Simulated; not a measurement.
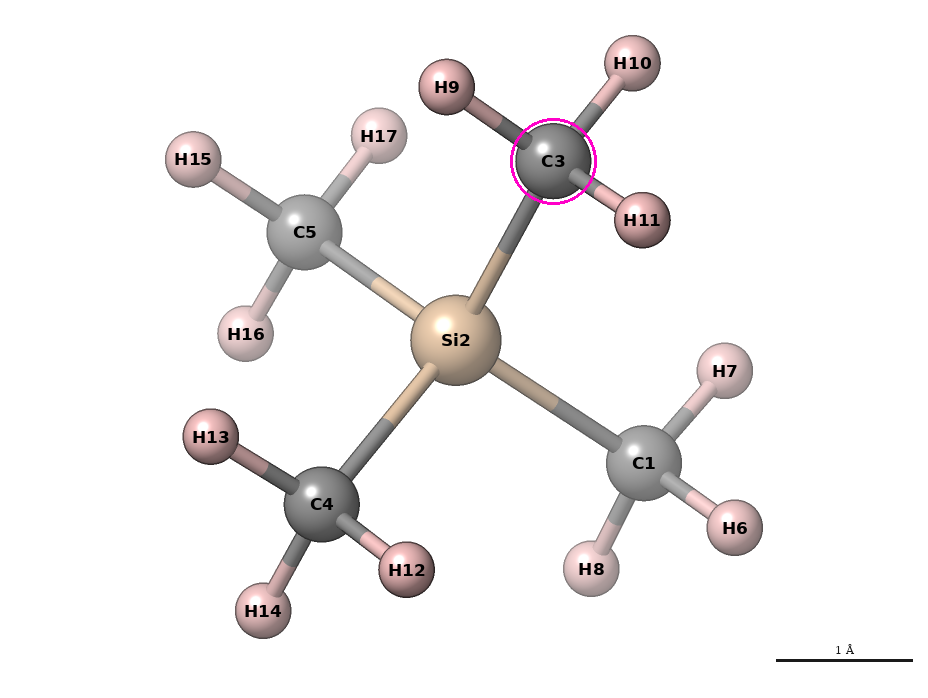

Orthographic view. Depth is shown by fading: the farther an atom, the more it takes the colour of the background. Computed geometry: PBE0-D4/def2-TZVP optimisation.

> Which atoms are bonded to the circled atom?

The circled atom is C3; it is bonded to Si2, H9, H10, H11.

> What is the shortest path along bonds from the circled atom to H17?

C3–Si2–C5–H17, 3 bonds; through space the two are 3.28 Å apart.

> Of Si2 and C5, which is nearer the viewer?

Si2; the bond to C5 points away from the viewer, so it looks shorter than its 1.88 Å.

Timing: the PBE0-D4/def2-TZVP relaxation behind this (17 atoms in its input) took 3.9 s on one NVIDIA H100 GPU, with 11 threads of AMD EPYC 7R13. The host was shared, and the program was a development build.
